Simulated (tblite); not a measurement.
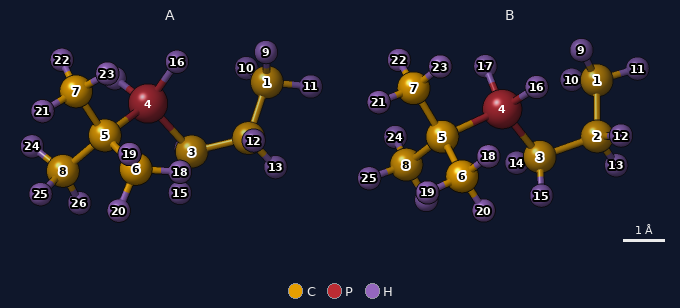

Two geometries of C7H18P (charge +1), drawn at one scale. One is the start of a relaxation, the other its converged end. The picture is a ball-and-stick view, seen at a tilt.

These are results of tblite, GFN2-xTB geometry optimisation, gas phase, not measurements. 

Which one is relaxed?

Structure B is the relaxed one. The atom that moves furthest after the best rigid fit is H18 (1.47 Å). By element the largest moves are H 1.47 Å, P 0.64 Å, C 0.56 Å. Near-neighbour distances that change, for instance: C2–C3 1.475 → 1.534 Å, C2–H12 1.138 → 1.092 Å, P4–H16 1.421 → 1.377 Å, P4–C5 1.810 → 1.848 Å. Bond angles that change, for instance: C5–C7–H23 105.6° → 111.4°, H21–C7–H22 112.8° → 107.8°, P4–C5–C6 113.2° → 108.2°. Groups turn about C5–C6 by about 60°, C3–P4 by about 45°, C1–C2 by about 30°. Over 175 geometry steps the energy falls by 20.7 kcal/mol. Cost: 1.7 s on 1 thread of Arm Neoverse V1 (shared host).
